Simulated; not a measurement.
## Run report: CH₃BGeO₂, geometry relaxation

CH₃BGeO₂, computed with RKS PBE-D4/def2-SVP.

Figures and captions count atoms from 1; the log counts them from 0 in places.

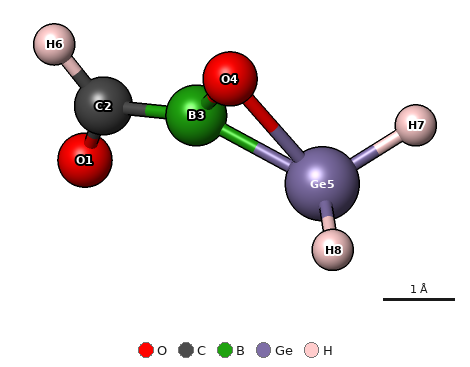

Figure 1. The structure as given in the input (ball-and-stick view, seen at a tilt; atoms are numbered from 1 in the order of the input). Sticks mark near contacts. Bond lengths as drawn: B–C 1.61 Å, B–Ge 2.04 Å, B–O 1.30 Å, C–H 1.14 Å, C–O 1.22 Å, Ge–H 1.56 Å and Ge–O 2.12 Å.

**The input**
```yaml
crystal:
  periodic: [false, false, false]
  atoms:
    - { symbol: O, position_ang: [-1.777282, 1.867922, 0.357056] }
    - { symbol: C, position_ang: [-0.784111, 1.422859, 0.903698] }
    - { symbol: B, position_ang: [0.05868, 0.178773, 0.3328] }
    - { symbol: O, position_ang: [1.016281, -0.603463, 0.718988] }
    - { symbol: Ge, position_ang: [0.3259, -1.117414, -1.221869] }
    - { symbol: H, position_ang: [-0.401167, 1.87932, 1.872716] }
    - { symbol: H, position_ang: [1.666134, -1.062072, -2.015147] }
    - { symbol: H, position_ang: [-0.012336, -2.623025, -1.004042] }
basis:
  gaussian: { orbitals: def2-SVP }
hamiltonian:
  xc: pbe
  dispersion: d4
output:
  forces: true
relax:
  f_tol: 0.003
  max_steps: 120
```

Run on 1 thread of Arm Neoverse V1, 24 GiB of memory available, shared host.

Command:
```bash
dft run input.yaml --threads 1 --pin off --max-ram 2560MiB --backend cpu --events-out ev --progress --plain --runs-dir out
```

**Output**
```
The last accepted step is kept in [file] (removed where the run ends without a failure and the disk answers)
Engine: dft, aarch64-unknown-linux-gnu
Functional definition: PBE
  parameter kappa = 0.804
  parameter beta = 0.06672455060314922
  exchange = pbe_x(kappa = kappa, mu = beta*pi^2/3)
  correlation = pbe_c(beta = beta)
1123 factors; their error is unknown
mean field evaluation 1: about -62338.4217 eV, gradient 6.7e1 eV
mean field evaluation 2: about -62258.7295 eV, gradient 1.8e2 eV
mean field evaluation 4: about -62345.6958 eV, gradient 2.9e1 eV
mean field evaluation 8: about -62347.3572 eV, gradient 5.7e-1 eV
mean field evaluation 16: about -62347.2977 eV, gradient 1.4e-3 eV
mean field -62347.29771009 eV, -2291.2209303295 hartree, gradient 4.5e-5 eV, S^2 0.000000; 0 other end points of the search recorded, 0 dependent functions left out
the calculation of the forces begins
reference -62347.29774282 eV, -2291.2209315322 hartree; 31, 31 occupied and 72, 72 virtual orbitals, 1123 factors
relax step   1: F+E_penalty+E_count = -62347.45326785 eV  Δ(F+E_penalty+E_count) = +0.000e0 eV  max|allowed force component| = 1.488e-2 eV/Å  Δτ_max = 0.0000 Å  (29 SCF iters, accepted)
these checks for a lower state are left out or cut short: starts, cluster_reference, orbital_swaps, neighbouring_geometries, increment
1123 factors; their error is unknown
mean field -62347.29754132 eV, -2291.2209241275 hartree, gradient 2.6e-5 eV, S^2 0.000000; 0 other end points of the search recorded, 0 dependent functions left out
the calculation of the forces begins
reference -62347.29757404 eV, -2291.2209253299 hartree; 31, 31 occupied and 72, 72 virtual orbitals, 1123 factors
relax step   2: F+E_penalty+E_count = -62347.45309644 eV  Δ(F+E_penalty+E_count) = +1.714e-4 eV  max|allowed force component| = 4.697e-2 eV/Å  Δτ_max = 0.0052 Å  (29 SCF iters, rejected (line search))
these checks for a lower state are left out or cut short: starts, cluster_reference, orbital_swaps, neighbouring_geometries, increment
1123 factors; their error is unknown
mean field evaluation 32: about -62347.2977 eV, gradient 1.0e-5 eV
mean field -62347.29772675 eV, -2291.2209309418 hartree, gradient 1.0e-5 eV, S^2 0.000000; 0 other end points of the search recorded, 0 dependent functions left out
the calculation of the forces begins
reference -62347.29775947 eV, -2291.2209321444 hartree; 31, 31 occupied and 72, 72 virtual orbitals, 1123 factors
relax step   3: F+E_penalty+E_count = -62347.45328401 eV  Δ(F+E_penalty+E_count) = -1.616e-5 eV  max|allowed force component| = 5.062e-3 eV/Å  Δτ_max = 0.0011 Å  (24 SCF iters, accepted)
these checks for a lower state are left out or cut short: starts, cluster_reference, orbital_swaps, neighbouring_geometries, increment
1123 factors; their error is unknown
mean field -62347.29773754 eV, -2291.2209313385 hartree, gradient 1.1e-5 eV, S^2 0.000000; 0 other end points of the search recorded, 0 dependent functions left out
the calculation of the forces begins
reference -62347.29777027 eV, -2291.2209325411 hartree; 31, 31 occupied and 72, 72 virtual orbitals, 1123 factors
relax step   4: F+E_penalty+E_count = -62347.45328706 eV  Δ(F+E_penalty+E_count) = -3.042e-6 eV  max|allowed force component| = 6.236e-3 eV/Å  Δτ_max = 0.0026 Å  (23 SCF iters, accepted)
these checks for a lower state are left out or cut short: starts, cluster_reference, orbital_swaps, neighbouring_geometries, increment
1123 factors; their error is unknown
mean field -62347.29774377 eV, -2291.2209315672 hartree, gradient 4.7e-5 eV, S^2 0.000000; 0 other end points of the search recorded, 0 dependent functions left out
the calculation of the forces begins
reference -62347.29777649 eV, -2291.2209327697 hartree; 31, 31 occupied and 72, 72 virtual orbitals, 1123 factors
relax step   5: F+E_penalty+E_count = -62347.45329115 eV  Δ(F+E_penalty+E_count) = -4.096e-6 eV  max|allowed force component| = 4.230e-3 eV/Å  Δτ_max = 0.0008 Å  (21 SCF iters, accepted)
these checks for a lower state are left out or cut short: starts, cluster_reference, orbital_swaps, neighbouring_geometries, increment
1123 factors; their error is unknown
mean field -62347.29775826 eV, -2291.2209320997 hartree, gradient 2.4e-5 eV, S^2 0.000000; 0 other end points of the search recorded, 0 dependent functions left out
the calculation of the forces begins
reference -62347.29779098 eV, -2291.2209333021 hartree; 31, 31 occupied and 72, 72 virtual orbitals, 1123 factors
relax step   6: F+E_penalty+E_count = -62347.45329434 eV  Δ(F+E_penalty+E_count) = -3.186e-6 eV  max|allowed force component| = 2.316e-3 eV/Å  Δτ_max = 0.0006 Å  (23 SCF iters, accepted)
1123 factors; their error is unknown
mean field evaluation 64: about -62347.2978 eV, gradient 5.5e-3 eV
```

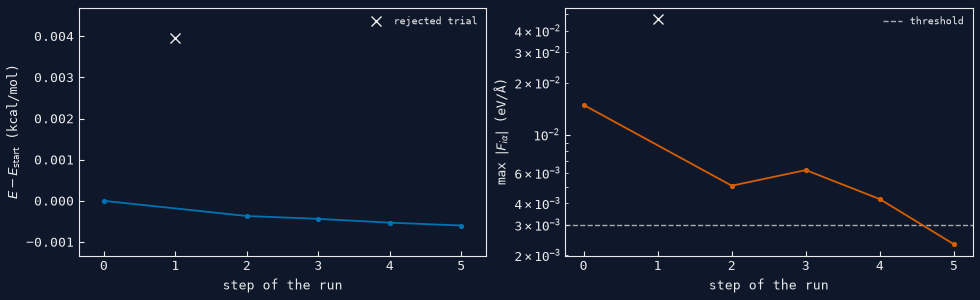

Figure 2. Progress of the relaxation, step by step (the first geometry is step 0 here and step 1 in the log). Over 5 geometry steps the energy falls by next to nothing (0.0 kcal/mol). Largest force component: 0.015 eV/Å at the start, 0.0023 eV/Å at the end. The line search rejected the trial step at point 1 (counted from 0) and went back. No atom moves by more than 0.005 Å after the best rigid fit.

```
mean field -62347.29775826 eV, -2291.2209320997 hartree, gradient 2.4e-5 eV, S^2 0.000000; 1 other end points of the search recorded, 0 dependent functions left out
the calculation of the forces begins
reference -62347.29779098 eV, -2291.2209333021 hartree; 31, 31 occupied and 72, 72 virtual orbitals, 1123 factors
Total energy: -62347.45332706 eV, -2291.2266491476 hartree
Atom 0 at    -1.777417     1.869410     0.358123 Å, force     0.000509     0.000344    -0.000200 eV/Å
Atom 1 at    -0.783477     1.423515     0.902757 Å, force    -0.001369     0.000935     0.001138 eV/Å
Atom 2 at     0.056976     0.178379     0.332158 Å, force    -0.002316    -0.000699    -0.001730 eV/Å
Atom 3 at     1.015091    -0.603393     0.718388 Å, force     0.001212    -0.000224     0.000934 eV/Å
Atom 4 at     0.325583    -1.118345    -1.221218 Å, force     0.001288     0.000005    -0.000179 eV/Å
Atom 5 at    -0.399968     1.878260     1.872230 Å, force     0.000984     0.000019     0.000140 eV/Å
Atom 6 at     1.665905    -1.060642    -2.013987 Å, force    -0.000331     0.000101    -0.000143 eV/Å
Atom 7 at    -0.010592    -2.624283    -1.004250 Å, force     0.000023    -0.000481     0.000040 eV/Å
Dipole moment:     0.118366    -0.126231    -0.125016 e Å
```

**Trajectory as extended XYZ (Å, eV, eV/Å), 6 frames, from step=1 to step=6**
```
8
Properties=species:S:1:pos:R:3:forces:R:3 step=1 energy=-62347.45327
O    -1.7773    1.8679    0.3571   -0.0037  -0.0008   0.0051
C    -0.7841    1.4229    0.9037    0.0149   0.0041  -0.0120
B     0.0587    0.1788    0.3328   -0.0096  -0.0004   0.0047
O     1.0163   -0.6035    0.7190    0.0014  -0.0004  -0.0034
Ge    0.3259   -1.1174   -1.2219    0.0000  -0.0001   0.0052
H    -0.4012    1.8793    1.8727   -0.0040  -0.0050  -0.0001
H     1.6661   -1.0621   -2.0151   -0.0006   0.0006   0.0018
H    -0.0123   -2.6230   -1.0040    0.0016   0.0020  -0.0013
8
Properties=species:S:1:pos:R:3:forces:R:3 step=2 energy=-62347.45310 accepted=F
O    -1.7787    1.8670    0.3588    0.0144   0.0154  -0.0111
C    -0.7812    1.4261    0.9009   -0.0373  -0.0470   0.0356
B     0.0582    0.1788    0.3324    0.0140   0.0221  -0.0159
O     1.0162   -0.6029    0.7185   -0.0045  -0.0032   0.0018
Ge    0.3255   -1.1177   -1.2217   -0.0006  -0.0029   0.0036
H    -0.4020    1.8774    1.8737    0.0134   0.0143  -0.0137
H     1.6663   -1.0624   -2.0139   -0.0005   0.0012  -0.0005
H    -0.0123   -2.6234   -1.0044    0.0010   0.0000   0.0002
8
Properties=species:S:1:pos:R:3:forces:R:3 step=3 energy=-62347.45328
O    -1.7776    1.8679    0.3575   -0.0002   0.0023   0.0011
C    -0.7835    1.4235    0.9030    0.0032  -0.0051  -0.0012
B     0.0584    0.1788    0.3327   -0.0043   0.0031  -0.0001
O     1.0162   -0.6033    0.7188    0.0002  -0.0008  -0.0018
Ge    0.3257   -1.1175   -1.2218    0.0003  -0.0007   0.0040
H    -0.4012    1.8788    1.8728    0.0000  -0.0005  -0.0020
H     1.6661   -1.0620   -2.0147   -0.0003   0.0008   0.0008
H    -0.0121   -2.6232   -1.0042    0.0010   0.0009  -0.0007
8
Properties=species:S:1:pos:R:3:forces:R:3 step=4 energy=-62347.45329
O    -1.7769    1.8691    0.3574   -0.0012   0.0018   0.0001
C    -0.7832    1.4237    0.9028    0.0012   0.0000  -0.0001
B     0.0577    0.1787    0.3323   -0.0062  -0.0025   0.0014
O     1.0150   -0.6037    0.7192    0.0035  -0.0006  -0.0023
Ge    0.3251   -1.1185   -1.2210    0.0010   0.0002   0.0015
H    -0.4005    1.8785    1.8725    0.0005  -0.0007  -0.0011
H     1.6651   -1.0600   -2.0143    0.0015  -0.0007  -0.0003
H    -0.0102   -2.6249   -1.0047   -0.0002   0.0026   0.0007
8
Properties=species:S:1:pos:R:3:forces:R:3 step=5 energy=-62347.45329
O    -1.7772    1.8690    0.3577   -0.0004   0.0014   0.0000
C    -0.7833    1.4236    0.9028    0.0000  -0.0004   0.0007
B     0.0576    0.1786    0.3323   -0.0042  -0.0010  -0.0001
O     1.0152   -0.6036    0.7187    0.0020  -0.0003  -0.0007
Ge    0.3253   -1.1183   -1.2212    0.0015  -0.0001   0.0011
H    -0.4004    1.8784    1.8724    0.0008  -0.0003  -0.0007
H     1.6656   -1.0605   -2.0141    0.0004  -0.0003  -0.0003
H    -0.0107   -2.6244   -1.0044    0.0000   0.0009   0.0001
8
Properties=species:S:1:pos:R:3:forces:R:3 step=6 energy=-62347.45329
O    -1.7774    1.8694    0.3581    0.0005   0.0003  -0.0002
C    -0.7835    1.4235    0.9028   -0.0014   0.0009   0.0011
B     0.0570    0.1784    0.3322   -0.0023  -0.0007  -0.0017
O     1.0151   -0.6034    0.7184    0.0012  -0.0002   0.0009
Ge    0.3256   -1.1183   -1.2212    0.0013   0.0000  -0.0002
H    -0.4000    1.8783    1.8722    0.0010   0.0000   0.0001
H     1.6659   -1.0606   -2.0140   -0.0003   0.0001  -0.0001
H    -0.0106   -2.6243   -1.0043    0.0000  -0.0005   0.0000
```

**Results in brief**

```json
{"quantity": "outcome", "value": "converged"}
{"quantity": "total energy", "value": "−62347.4533 eV"}
{"quantity": "mean-field energy", "value": "−62347.2978 eV"}
{"quantity": "largest force (length of the vector) at the end", "value": "0.003 eV/Å"}
{"quantity": "wall time", "value": "24 s"}
{"quantity": "peak memory", "value": "0.15 GiB"}
```
